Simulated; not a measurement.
# The band structure of Y₂CF₂ MXene monolayer

Y₂CF₂ MXene monolayer, with a = 3.554 Å in the plane. The plot shows bands taken from a PBE calculation by the program (a plane-wave cutoff of 420 eV and 18 × 18 × 1 k-points). Zero is the top of the valence band.

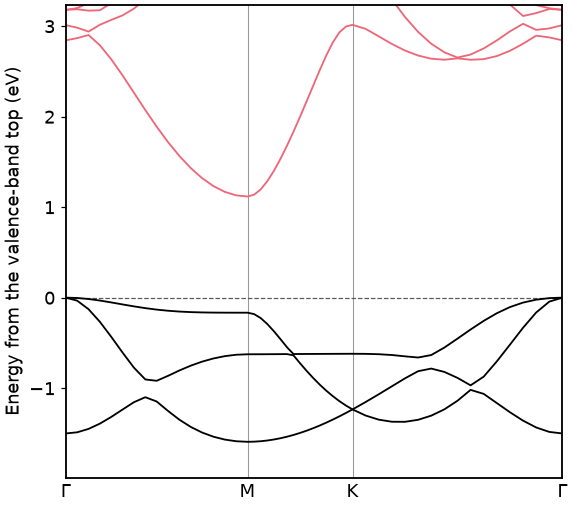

On the lines shown, the highest filled state is at Γ, the lowest empty one at M. The gap between them is 1.12 eV and indirect; the smallest vertical gap is 1.28 eV, at M. The uppermost set of filled bands, three in number, spans 1.6 eV on these lines. Gaps from PBE tend to fall short of measured ones, often by a third or more.

```
point  highest filled (eV)  lowest empty (eV)  difference (eV)
    Γ                 0.00               2.84             2.84
    M                −0.17               1.12             1.28
    K                −0.62               3.01             3.63
```

Cost of the run (SCF, bands and DOS, PBE-D3(BJ), Y2CF2, 5 atoms, k-mesh 18×18×1, cutoff 420 eV): 27 s of wall time on 2 threads of Arm Neoverse V1, shared host.
